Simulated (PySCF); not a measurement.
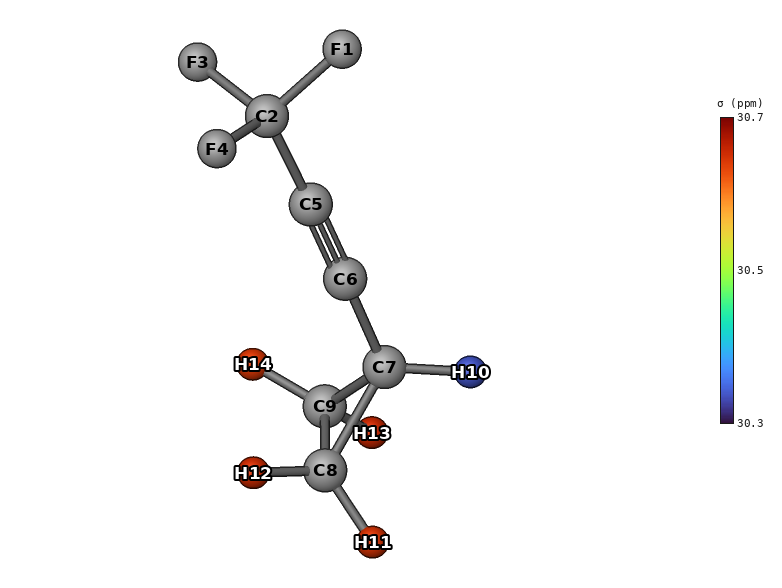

Atoms are coloured by their isotropic NMR shieldings (H only, the others grey). Computed geometry: PBE0-D3(BJ)/def2-SVP optimisation. No frequency run is at hand to confirm it as a minimum. Level of theory: GIAO WP04/pcSseg-1 NMR shielding, non-relativistic, gas phase (PySCF 2.14.0).

List the isotropic NMR shieldings of the H atoms.

| atom | σ (ppm) |
| --- | --- |
| H10 | 30.34 |
| H11 | 30.65 |
| H12 | 30.65 |
| H13 | 30.66 |
| H14 | 30.64 |

Time and hardware: the WP04/pcSseg-1 NMR shielding run behind this (14 atoms in its input) took 32 s on one thread of Arm Neoverse V1, with a peak memory of 0.91 GiB. The host was shared, so the time is rough.
